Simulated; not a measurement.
# States layer by layer in P/Ni(100)

The density of states of P/Ni(100), projected onto the atoms of each layer (PBE, 6 × 6 k-points in the plane). Symbols along the top name the layers, the dashed line is the Fermi level. The brightest or darkest 1 % of values share one colour.

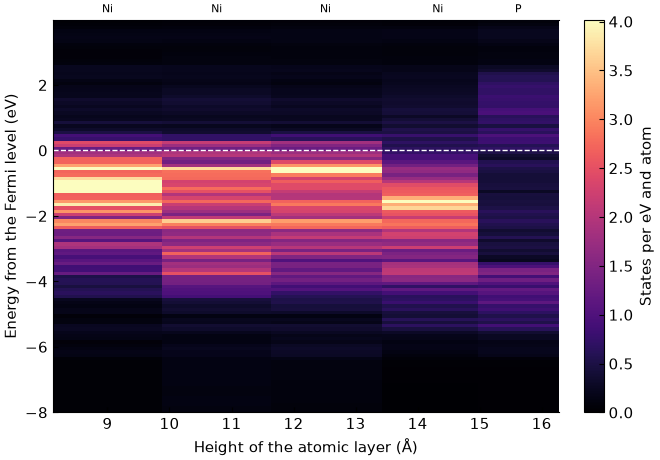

Within 1 eV of the Fermi level the Ni layer at 9.0 Å has the most states, 1.98 per eV and atom, and the P layer at 15.6 Å the fewest, 0.59. There is one P atom to 12.4 Å² of surface. P sits on the upper face alone, in hollows; whether it would rather sit elsewhere isn't told here. The lower face is bare.

Unless a measurement is named, the values are calculated.

Measured cost: 9.5 min on 4 threads of Arm Neoverse V2, shared host (relaxation of atoms and DOS, PBE, spin-polarised, Ni8P, 18 atoms, k-mesh 6×6×1, cutoff 420 eV).
